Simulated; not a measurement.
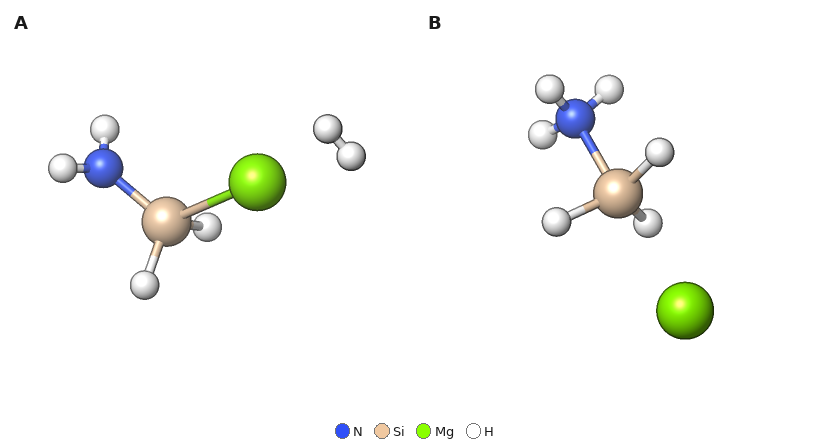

2 stationary structures of one formula. The species has charge +1 and is a spin singlet. Geometries: PBE0-D4/def2-TZVP. Electronic energies: RHF-CCSD(T) (frozen core)/def2-TZVPP, without zero-point energy. No frequency run is at hand to confirm each as a minimum. Each is one conformer, not always the lowest.

Which is lowest in energy, and by how much?

Answer. B is lowest; A lies 0.730 eV above it.

Give E(B) − E(A) in eV at these levels too: B3LYP-D4/def2-TZVPP; PBE0-D4/def2-TZVPP; ωB97M-V/def2-TZVPP; r2SCAN-D4/def2-TZVPP; RHF-CCSD(T) (frozen core)/def2-TZVPP; PBE0-D4/def2-TZVP; PBE-D4/def2-TZVPP.

| level | E(B) − E(A) (eV) |
| --- | --- |
| B3LYP-D4/def2-TZVPP | −0.645 |
| PBE0-D4/def2-TZVPP | −0.718 |
| ωB97M-V/def2-TZVPP | −0.752 |
| r2SCAN-D4/def2-TZVPP | −0.585 |
| RHF-CCSD(T) (frozen core)/def2-TZVPP | −0.730 |
| PBE0-D4/def2-TZVP | −0.721 |
| PBE-D4/def2-TZVPP | −0.636 |

Cost: 14 timed runs behind this (inputs of 9 atoms) took 1.8 to 52 s of wall time each (median 3.9 s), on 2 threads of Arm Neoverse V2. The hosts were shared with other jobs. The program was a development build.
